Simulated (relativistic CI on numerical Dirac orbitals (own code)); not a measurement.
# Relativistic CI calculation, with input and output: Ni³⁺

System: Ni³⁺.
Method: Dirac-Coulomb-Breit CI, KLI orbitals optimised for each configuration, model QED (radiative potential, 1s self-energy scaled to tabulated hydrogen-like ionisation energies), multiplet model of photoemission in the sudden approximation in a parametric crystal field (relativistic CI on numerical Dirac orbitals, in-house).

**Key numbers**

- outcome: converged
- hardware: 1 CPU thread, shared host

**Notes**

Caveats: free-ion energies without screening by ligands, so binding energies differ from solids by tens of eV; the exchange splitting of an s hole is too large without intra-shell correlation.

**The input**
```
atom Ni  Z=28  charge=3  electrons=25
nucleus A=58  rms_radius_fm=3.7757
hamiltonian dirac-coulomb  breit=on  qed=on  c_scale=1
orbitals kli  potential=per-configuration
slater_scale 1
correlation none
mixing on
configurations
  [Ar] 3d7
  [Ne] 3s 3p6 3d7
end
photoemission 3s T=300 lorentz=1.05 gauss=0.6
crystal_field Td 10Dq=-8300
```

The program writes its results to a structured record and prints no log; tables and figures of this report are taken from that record.

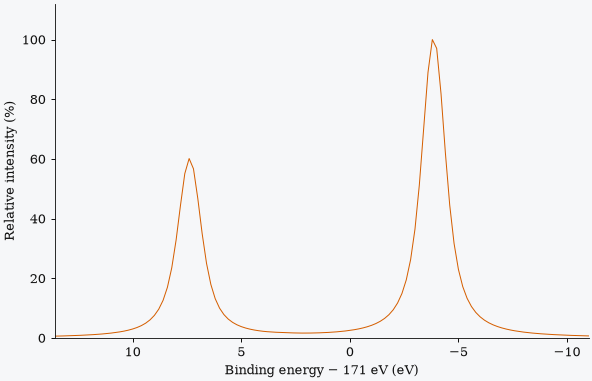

*3s photoemission of Ni³⁺, [Ar] 3d⁷, in a field of Td symmetry with 10Dq = −8,300 cm⁻¹. Multiplet model: relativistic Dirac–Coulomb–Breit theory, one configuration a step, Slater integrals scaled by 1, 300 K, Voigt broadening (Lorentzian 1.05 eV, Gaussian 0.6 eV full widths), computed with a radial Dirac CI code.*

The main maxima lie at 167.1 eV (100) and 178.4 eV (60), heights in % of the largest; the centroid is at 171.3 eV. The ground state has S = 1.50.
